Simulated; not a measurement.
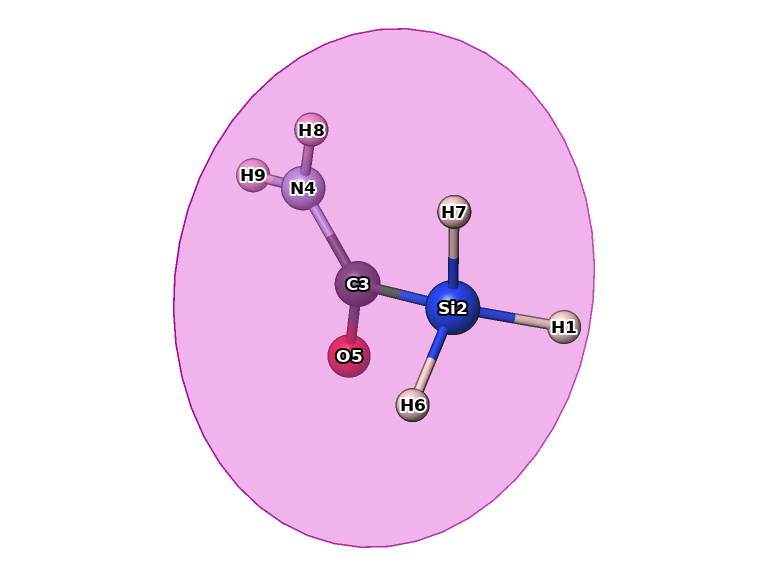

A disc through the centre of mass is drawn in. Depth is shown by fading: the farther an atom, the more it takes the colour of the background. Computed geometry: PBE0-D4/def2-TZVP optimisation.

### Is the plane of the disc a mirror plane of the structure?

No. The point group is Cs, with 1 mirror plane, and this plane isn't one of its mirror planes.

The PBE0-D4/def2-TZVP run behind this (9 atoms in its input) took 49 s of wall time on 4 threads of Arm Neoverse V2. The host was shared, and the program was a development build.
